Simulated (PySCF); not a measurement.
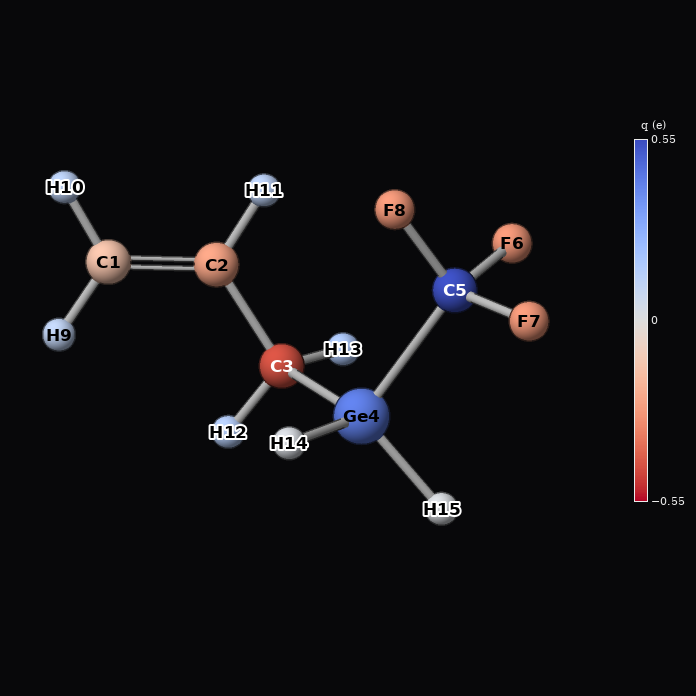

Atoms are coloured by their Mulliken charges. The geometry was computed by an optimisation with GFN2-xTB. No frequency run is at hand to confirm it as a minimum. Properties computed with PBE0/pcSseg-1, gas phase (PySCF 2.14.0).

Give the Mulliken charges atom by atom.

| atom | value (e) |
| --- | --- |
| C1 | −0.14 |
| C2 | −0.24 |
| C3 | −0.43 |
| Ge4 | 0.41 |
| C5 | 0.53 |
| F6 | −0.28 |
| F7 | −0.27 |
| F8 | −0.27 |
| H9 | 0.11 |
| H10 | 0.12 |
| H11 | 0.12 |
| H12 | 0.14 |
| H13 | 0.17 |
| H14 | 0.02 |
| H15 | 0.01 |

Mulliken values depend strongly on the basis set and can even reverse the polarity of a bond. The geometry is semi-empirical. Around Ge such bond lengths and angles can be off by a tenth of an ångström or more and by several degrees, and values that hang on the shape move with them.

The PBE0/pcSseg-1 NMR shielding run behind this (15 atoms in its input) took 30 s (wall time) on one thread (processor not recorded).
